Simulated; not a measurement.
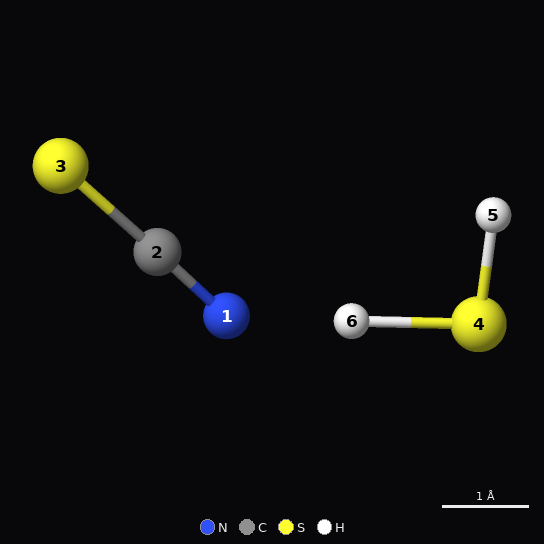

The atoms are numbered. Charge −1, singlet. The computed structure is the end point of a PBE-D4/def2-SVPD optimisation. No frequency run is at hand to confirm it as a minimum.

Which atoms are bonded, and how long are the bonds?

```json
{"bond": "N1–C2", "length (Å)": "1.196"}
{"bond": "C2–S3", "length (Å)": "1.645"}
{"bond": "S4–H5", "length (Å)": "1.361"}
{"bond": "S4–H6", "length (Å)": "1.507"}
```

Time and hardware: the run behind this (6 atoms in its input) took 71 s on 2 threads of Arm Neoverse V2. The host was shared, so the time is rough. The program was a development build.
